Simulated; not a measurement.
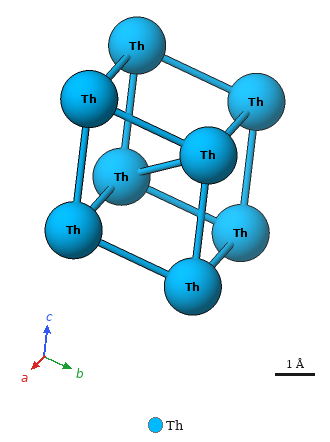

The structure as given in the input (ball-and-stick view of the cell of the calculation, seen at an oblique angle). Near neighbours in the crystal (not all of them lie inside the picture): Th has 8 Th at 3.46 to 3.53 Å.

**Field-gradient calculation of Th**

- system: Th (Fmmm, 1 atom in the cell)
- method: DFT, r2SCAN, PAW with the program's default frozen-core files, scalar-relativistic, no spin polarisation

The structure derives from a Materials Project entry. It belongs to a series of runs on one base structure; here: xy shear strain of -3 %, PAW files.

Input file
```yaml
crystal:
  lattice:
    - [-2.0488939432, 2.0488939432, 2.0186147224]
    - [2.0488939432, -2.0488939432, 2.0186147224]
    - [1.9883355016, 1.9883355016, -2.0186147224]
  atoms:
    - { symbol: Th, position: [0.0, 0.0, 0.0] }
kpoints:
  mp_grid: { grid: [13, 13, 13] }
scf:
  occupations: { method: fermi_dirac, width: 0.05 }
hamiltonian:
  xc: r2scan
  pseudopotentials: { kind: paw }
output:
  forces: true
  stress: true
  eigenvalues: true
  efg: { contact_densities: true }
```

Output
```
Th: output.efg is read without spin–orbit coupling, which moves field gradients at and beside such atoms by some per cent and up to a factor of two; PAW files take it under magnetization.noncollinear and magnetization.spin_orbit
Engine: dft, aarch64-unknown-linux-gnu
Pseudopotentials: kind: paw
Pseudopotential: Th, paw, valence charge 12, recommended cutoff 500 eV (meta_gga), Th.paw
Functional definition: r2SCAN
  parameter k0 = 0.174
  parameter k1 = 0.065
  parameter a1 = 4.9479
  exchange = r2scan_x(k0 = k0, k1 = k1, a1 = a1)
  correlation = r2scan_c
Crystal: 1 atoms, lattice volume = 32.894 Å³
Basis set: ecut = 500 eV, 847 PW (Γ), exchange–correlation on 108×108×108 points (64 copies of the dense FFT grid, shifted against one another)
Bands: 10, of which v1, the nominal top of the filled ones, is band 6 counted from 1 (5 counted from 0)
Symmetry: 8 space group operations
Space group: Fmmm (ITA 69), of the structure as read, at distance tolerance 3.2e-5 Å
k-points: 343 of 2197
Non-local potential: Th, projectors of the file, l = 0: 3, l = 1: 2, l = 2: 2, l = 3: 3
PAW form: soft (Blöchl's): semilocal exchange-correlation on the pseudo side does not see the compensation charge
PAW frozen core: Th, regenerated for the run's functional (the file was generated under x = pbe(κ = 0.804, μ = 0.2195149727645171), c = pbe(β = 0.06672455060314922))
PAW one-centre angular grid: Th, 974 points (default); XC on 160 Gauss nodes
Initial density: superposition of atomic densities (neutral atoms: chi_scale 0, normalization atom), corrected by the library's trained network
Initial wavefunctions: pseudopotential atomic-orbital guess
Functional: x = r2scan, c = r2scan; τ floored in thin density (d = 2e-4 eV/Å³)
SCF iter   1: F=—  HF=-13244.365911 eV  |F-HF|=—  |Δ(HF+E_count)|=         —  Δρ=8.16e-3  dr2=2.66e-2  dr2_τ=3.52e-3  ethr=1.77e-3  ⟨swp⟩=4.2  Hψ=18084  notcnv=0
preconditioner: auto → Kerker (q_TF=auto, 2.306 Å⁻¹)  [metal: Δε(μ)=0.004 eV  Ē_g=13.148 eV  σ=0.050 eV  W_gap=0.02  n_scr=12 (ndim 8)  ℏωp=20.5 eV  f_vac=0.000  D(μ)=1.45/eV (n_scr^D=12)]
SCF iter   2: F=—  HF=-13244.400492 eV  |F-HF|=—  |Δ(HF+E_count)|=   3.46e-2  Δρ=4.26e-3  dr2=7.23e-3  dr2_τ=4.69e-4  ethr=2.22e-4  ⟨swp⟩=2.1  Hψ=9018  notcnv=0
SCF iter   3: F=—  HF=-13244.399322 eV  |F-HF|=—  |Δ(HF+E_count)|=   1.17e-3  Δρ=9.05e-4  dr2=3.18e-4  dr2_τ=1.10e-5  ethr=6.03e-5  ⟨swp⟩=2.6  Hψ=6724  notcnv=0
SCF iter   4: F=—  HF=-13244.399526 eV  |F-HF|=—  |Δ(HF+E_count)|=   2.04e-4  Δρ=3.36e-4  dr2=3.25e-5  dr2_τ=1.24e-6  ethr=2.65e-6  ⟨swp⟩=2.9  Hψ=5865  notcnv=0
SCF iter   5: F=—  HF=-13244.399551 eV  |F-HF|=—  |Δ(HF+E_count)|=   2.47e-5  Δρ=1.24e-4  dr2=4.52e-6  dr2_τ=7.20e-8  ethr=2.71e-7  ⟨swp⟩=2.4  Hψ=4984  notcnv=0
SCF iter   6: F=—  HF=-13244.399557 eV  |F-HF|=—  |Δ(HF+E_count)|=   6.42e-6  Δρ=3.67e-5  dr2=3.68e-7  dr2_τ=3.08e-8  ethr=3.77e-8  ⟨swp⟩=2.5  Hψ=5527  notcnv=0
SCF iter   7: F=-13244.399558 eV  HF=-13244.399558 eV  |F-HF|=9.97e-9  |Δ(HF+E_count)|=   6.11e-7  Δρ=5.66e-6  dr2=8.98e-9  dr2_τ=5.87e-10  ethr=8.33e-10  ⟨swp⟩=6.4  Hψ=18894  notcnv=0
SCF 1 converged in 7 iterations: F = -13244.399558 eV  dr2 = 8.98e-9
  greatest PAW one-centre occupation: 0.974 electrons in one spin orbital (limit 2), on the Th atom at site 0 (counted from 0), in its partial waves of l = 0
SCF converged after 7 iterations
Free energy (F): -13244.399558 eV
Harris-Foulkes:  -13244.399558 eV  (|F-HF|=9.97e-9)
Internal energy: -13244.387578 eV  (E = F + TS)
E sigma→0 (E₀):  -13244.393568 eV
Entropy (-TS):   -0.011980 eV (-11.980 meV/atom)
Fermi energy:    15.319669 eV
--- Per-component energies (eV) ---
  E_band       = -10.961262
  E_kinetic    = 223.980241
  E_local      = -321.610982  (includes V_loc(G=0)·N_el)
  E_nonlocal   = 155.268482
  E_hartree    = 79.120255
  E_xc         = -372.104817
  E_vxc        = -195.309621  (∫ρ·V_xc dr)
  E_paw        = -12074.636548  (= ΣΔE_a)
  E_vpaw       = -41.757434  (= ΣTr[D̂ρ^β])
  E_aug_tail   = -0.000000  (compensation charges beyond the density's cutoff)
  E_vtau       = 10.228535  (kinetic-family band-sum trace: ∫τ·v_τ [+ j·A + Jᵃ·Aᵃ] dr)
  E_ewald      = -934.552008
  E_core_change = 0.147799  (= ΣΔE_core)
  E_smearing   = -0.011980  (= −TS)
  E_closure    = -0.000000  (closes the sum)
  Σ components = -13244.399558   (vs F -13244.399558, Δ=0.00e0)
--- Forces (eV/Å), atoms counted from 1 ---
  atom   1  Th     0.00000000    -0.00000000    -0.00000000
  max |Σ_I F_I| component: 1.54e-33 eV/Å
--- Stress (GPa, compression-positive) ---
       -0.942433       0.991065       0.000000
        0.991065      -0.942433       0.000000
        0.000000       0.000000      -0.875528
  P = ⅓ Tr σ = -0.9201 GPa (-9.201 kbar)
--- PAW observables at the nuclei: V_zz in 10²¹ V/m², potentials from the cell's mean, atoms counted from 1 ---
  atom   1  Th V_zz =    -6.152312   η = 0.9609   by run symmetry: allowed
            electrostatic potential = -20421.042483 V   contact ρ = 31062225.388671 e/Å³
--- Band table (eV; the first three rows and the last of 343) ---
  k-point 0: bands = ["-25.3357", "-1.7767", "-1.7106", "-1.6504", "10.4309", "16.5800", "16.5818", "16.5877", "16.5990", "16.7798"]
  k-point 1: bands = ["-25.3200", "-1.8285", "-1.7777", "-1.7623", "10.7291", "16.1506", "16.2496", "16.5574", "16.6959", "17.1070"]
  k-point 2: bands = ["-25.2762", "-2.2891", "-1.9023", "-1.7808", "11.4873", "15.6174", "15.7653", "16.5127", "16.9674", "17.3911"]
  k-point 342: bands = ["-24.9015", "-3.3875", "-3.2763", "-3.1879", "12.2674", "12.3570", "17.1093", "17.5073", "17.5811", "17.6462"]
```

Key numbers

```json
{"quantity": "outcome", "value": "converged"}
{"quantity": "space group (tolerance 0.01 Å)", "value": "Fmmm (69)"}
{"quantity": "electrons treated", "value": "12"}
{"quantity": "free energy", "value": "−13244.3996 eV"}
{"quantity": "Fermi energy", "value": "15.320 eV"}
{"quantity": "pressure", "value": "−0.92 GPa"}
{"quantity": "field gradient V_zz (10²¹ V/m²)", "value": "Th −6.15"}
{"quantity": "largest force (length of the vector)", "value": "under 0.001 eV/Å"}
{"quantity": "hardware", "value": "1 thread of an Arm (aarch64) CPU, shared host"}
{"quantity": "wall time", "value": "19 s"}
{"quantity": "peak memory", "value": "0.56 GiB"}
```

Notes

Warnings of the run: the field gradients leave out spin–orbit coupling. Spin–orbit coupling is left out, which matters for Th.
